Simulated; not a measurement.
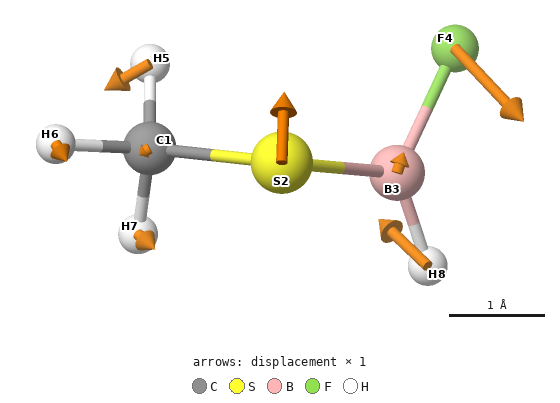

This is a relaxation of CH$_{4}$BFS. The starting structure is drawn; orange arrows show the displacements, at their true length. The two geometries are superimposed by the best rigid fit.

The picture is a ball-and-stick view, seen at a tilt.

The run prepares the start of a later molecular dynamics calculation, from a guessed geometry.

These are results of RKS B3LYP-D4/def2-SVP, not measurements. (no spin polarisation; force threshold 0.02 eV/Å; at most 40 steps)

### Atoms of which element are displaced furthest, and by how much?

Fluorine: up to 1.29 Å, against 0.90 Å for hydrogen.

### What happened in the run?

F4 moves most after the best rigid fit: 1.29 Å. By element the largest moves are F 1.29 Å, H 0.90 Å, S 0.83 Å, B 0.23 Å, C 0.14 Å. Near-neighbour distances that change, for instance: B3–F4 1.533 → 1.327 Å, S2–B3 1.882 → 1.794 Å, B3–H8 1.120 → 1.206 Å, C1–H6 1.180 → 1.098 Å. Among the angles between lasting bonds that change: C1–S2–B3 92.1° → 101.7°, H6–C1–H7 104.3° → 109.2°, S2–C1–H5 115.2° → 110.4°. Among other motions, groups turn about S2–B3 by about 90°, C1–S2 by about 25°. The energy falls by 36.2 kcal/mol in 13 accepted moves (14 points after the start). Largest force component: 5.9 eV/Å at the start, 0.019 eV/Å at the end. The line search rejected the trial step at point 12 of the run, counted from 0.

The B3LYP-D4/def2-SVP relaxation behind this (8 atoms in its input) took 37 s (wall time) on one thread of Arm Neoverse V1, with a peak memory of 0.13 GiB. Command: `dft run input.yaml --threads 1 --pin off --max-ram 2048MiB --backend cpu --events-out ev --progress --plain --runs-dir out`. The host was shared, so the time is rough. The program was a development build.
